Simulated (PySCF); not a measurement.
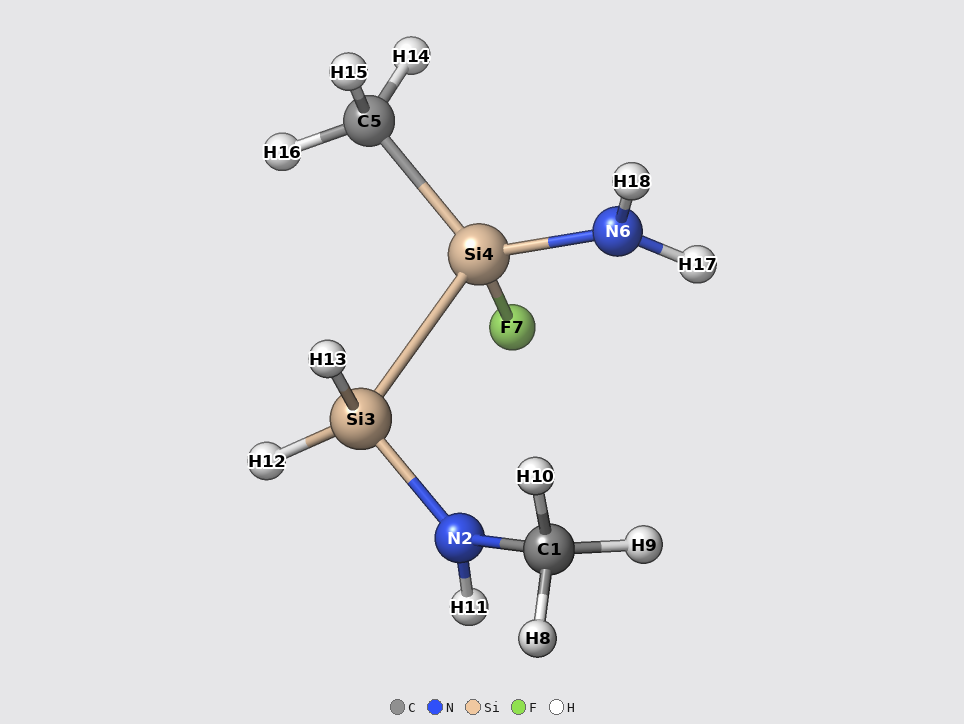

State: charge +1, doublet. The computed structure is the end point of a GFN2-xTB optimisation. No frequency run is at hand to confirm it as a minimum. Method: UKS B3LYP, pcH-1 on C F H N Si, non-relativistic (PySCF 2.14.0). Fermi-contact and spin-dipolar terms alone, no spin-orbit part.

Question: Which nucleus has the largest dipolar (anisotropic) hyperfine coupling?

Answer: 19F at F7: principal values −47.7, −41.8, 89.6 MHz.

List the isotropic and dipolar parts for the nuclei with the largest dipolar parts, one of each equivalent set.

```
atom  isotope  a_iso (MHz)  dipolar part (MHz)
  F7      19F         31.3  −47.7, −41.8, 89.6
 Si4     29Si        −57.6   −46.2, 21.8, 24.4
  N2      14N         17.6  −19.8, −19.6, 39.3
 Si3     29Si          7.5   −37.0, 18.2, 18.8
 H11       1H        −28.1   −22.5, −5.5, 28.1
  C5      13C         48.7    −9.6, −9.3, 18.9
  N6      14N          9.7    −6.7, −6.5, 13.2
 H18       1H         −8.3     −7.8, −2.1, 9.9
```

The geometry is semi-empirical. Around Si such bond lengths and angles can be off by a tenth of an ångström or more and by several degrees, and values that hang on the shape move with them.

Timing: the PySCF run behind this (18 atoms in its input) took 2 min on one thread of Arm Neoverse V2, with a peak memory of 1.1 GiB. The host was shared with other jobs, which can slow a run.
